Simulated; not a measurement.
**C$_{4}$H$_{22}$B$_{18}$Fe (charge −2): density, localisation and related maps**

```csv
atom,x (Å),y (Å),z (Å)
Fe,-0.0026,0.0008,0.0001
C,-1.2146,0.5743,1.5102
B,1.5025,0.2039,1.4442
B,0.0073,-0.0145,3.9263
B,1.0625,1.0514,2.9688
B,-0.6821,1.3062,2.9745
B,-0.2120,-1.5217,2.9921
C,0.2211,1.3231,1.5092
B,-1.4718,-0.2703,2.9710
B,0.7279,-1.4001,1.4584
B,-1.0305,-1.1168,1.4459
B,1.3674,-0.6980,2.9908
H,-2.0718,1.1160,1.1044
H,2.5885,0.5236,1.0164
H,-0.0218,0.0429,5.1372
H,1.7636,1.9330,3.4096
H,-1.2138,2.3265,3.3387
H,-0.4087,-2.5788,3.5567
H,0.2670,2.3358,1.1029
H,-2.5954,-0.3402,3.4135
H,1.2578,-2.4164,1.0377
H,-1.9150,-1.8244,1.0197
H,2.3476,-1.1415,3.5542
C,-0.2231,-1.3224,-1.5085
B,1.0265,1.1188,-1.4438
B,-0.0024,0.0129,-3.9261
B,1.4734,0.2707,-2.9660
B,0.6849,-1.3064,-2.9705
B,-1.3663,0.6965,-2.9962
C,1.2124,-0.5727,-1.5059
B,-1.0601,-1.0526,-2.9710
B,-0.7320,1.4004,-1.4621
B,-1.5052,-0.2038,-1.4484
B,0.2127,1.5213,-2.9930
H,-0.2697,-2.3348,-1.1013
H,1.9091,1.8276,-1.0155
H,0.0302,-0.0455,-5.1369
H,2.5985,0.3410,-3.4044
H,1.2186,-2.3266,-3.3317
H,-2.3447,1.1388,-3.5639
H,2.0687,-1.1135,-1.0970
H,-1.7590,-1.9351,-3.4133
H,-1.2637,2.4172,-1.0449
H,-2.5924,-0.5243,-1.0240
H,0.4104,2.5779,-3.5581
```

Geometry: r2SCAN-D4/def2-SVP; the highest occupied orbital lies above zero, a sign that basis and functional describe the outermost electron poorly.

All numbers below come from RKS PBE0-D4/def2-TZVP.

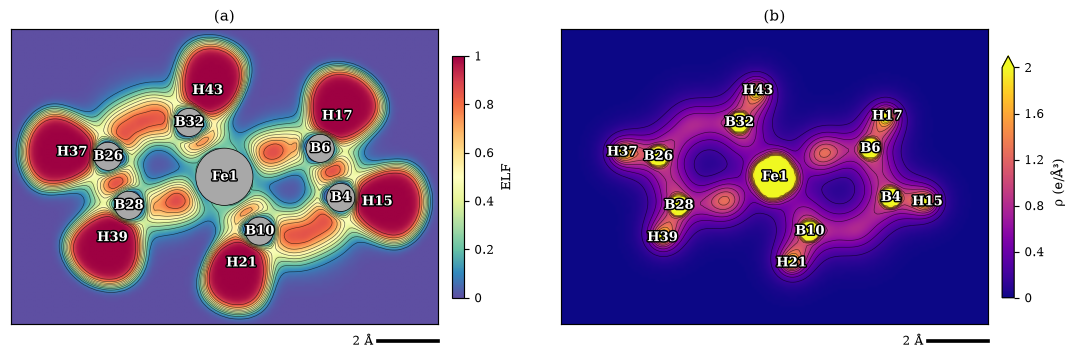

Figure 1. (a) ELF; (b) total electron density on the plane of atoms Fe1, B32 and H43. Grey discs cover the atomic cores in the ELF map.

> Interpret the plot.

- The section cuts through Fe, B and H sites.
- B–B (1.77 Å): the density is about 0.82 e/Å³ at the midpoint; the ELF peaks at about 0.85 between the atoms (a shared electron pair).
- Fe–B (2.15 Å): ρ at the midpoint is about 0.53 e/Å³; the ELF peaks at about 0.75 in the valence shell of B, 0.8 Å from its nucleus, and is about 0.35 at the midpoint.

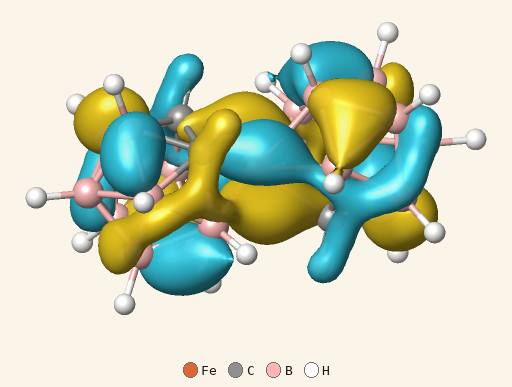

Figure 2. The HOMO at ±0.05 Å⁻³ᐟ² (yellow and cyan are the two phases), seen at a tilt.

> Describe this orbital and give its energy.

Its weight (Hirshfeld) is mainly on Fe1 (about 60 %); it is gerade (even under inversion). Its energy is 0.67 eV.

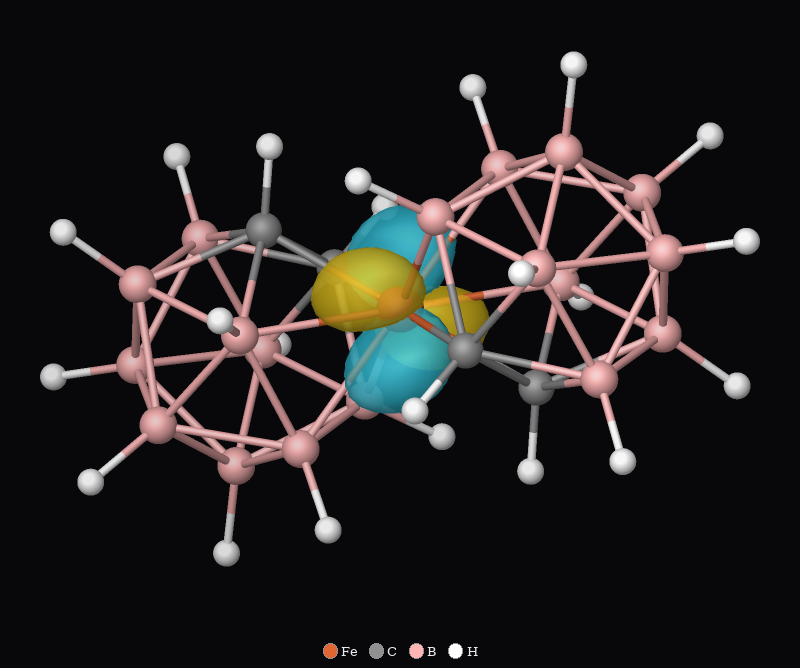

Figure 3. The HOMO−1 at ±0.15 Å⁻³ᐟ² (yellow and cyan are the two phases), seen at a tilt.

> Where does this orbital lie, and at what energy?

It lies mainly on Fe1 (about 70 %); it is gerade (even under inversion). Its energy is 0.47 eV.

The PBE0-D4/def2-TZVP single point behind this (45 atoms in its input) took 13 s of wall time on one NVIDIA H100 GPU, with 2 threads of AMD EPYC 7R13. The command was `dft run in.yaml --threads 2 --pin off --events-out ev --progress --plain --max-ram 22528MiB --backend cuda --devices 0, --max-vram 18GiB`. The host and GPU were shared, and the program was a development build.
